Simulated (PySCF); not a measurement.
NMR shielding calculation, with input and output: C8H8O

The run: NMR shielding calculation of C8H8O. Method and program: GIAO PBE0/SBKJC-VDZ NMR shielding, non-relativistic, gas phase (PySCF 2.14.0).

The run did not end well. The geometry comes from this level: GFN2-xTB.

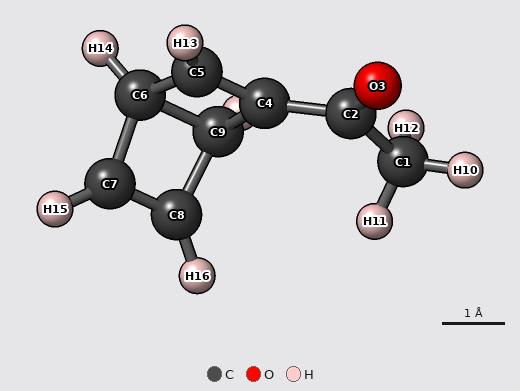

Fig. 1: The input geometry (ball-and-stick view, seen at a tilt; atoms are numbered from 1 in the order of the input). Bond lengths as drawn: C–C 1.33 to 1.56 Å, C–H 1.07 to 1.09 Å and C–O 1.21 Å.

## Input
```
{"job": {"kind": "nmr", "xc": "PBE0", "basis": "SBKJC-VDZ", "pop": true, "scf": {"aux": "sto-3g", "max_cycle": 5}}, "charge": 0, "multiplicity": 1}
C      2.247039    -1.040240    -0.120798
C      1.818882     0.277087     0.478678
O      2.564099     0.994234     1.109525
C      0.418077     0.618761     0.237128
C     -0.394330     1.605694     0.651856
C     -1.613089     1.039779    -0.027678
C     -2.311996    -0.036812     0.778002
C     -1.519500    -1.013387     0.349422
C     -0.681931    -0.106478    -0.521999
H      3.275591    -1.259992     0.151039
H      1.593320    -1.833733     0.235155
H      2.158876    -0.989843    -1.204481
H     -0.267244     2.465876     1.280876
H     -2.203015     1.677540    -0.675081
H     -3.126182     0.034353     1.473367
H     -1.434579    -2.064047     0.553516
H     -0.531017    -0.356760    -1.565158
```

The first line tells a small driver script what to run in PySCF; the rest is the geometry in Å.

Machine: 1 CPU thread, shared host.

Command:
```bash
OMP_NUM_THREADS=1 python <driver script> task.json out
```

## What the program printed
```
final grid: 143848 points
cycle   1  E = -67.8099795311  dE = -3.714e+00  |g| = 7.038e-01  |ddm| = 8.242e+00
cycle   2  E = -67.7925480965  dE =  1.743e-02  |g| = 8.144e-01  |ddm| = 4.004e+00
cycle   3  E = -67.9532108070  dE = -1.607e-01  |g| = 3.119e-01  |ddm| = 1.844e+00
cycle   4  E = -67.9780019629  dE = -2.479e-02  |g| = 4.227e-02  |ddm| = 7.354e-01
cycle   5  E = -67.9784640120  dE = -4.620e-04  |g| = 2.003e-02  |ddm| = 1.599e-01
SCF not converged, last energy = -67.9784640120
```

## What the run reported

- outcome: not converged
- total energy: −67.978464 hartree
- HOMO: −5.04 eV
- LUMO: 0.38 eV
- dipole moment: 2.01 D
- wall time: 3.2 s
- peak memory: 0.49 GiB

Some settings of this run were drawn to be unusual or wrong. The run did not converge. At least one of its steps failed, so the values that rest on that step are not results.

Hardware: one thread of Arm Neoverse V1. The machine was shared with other jobs.
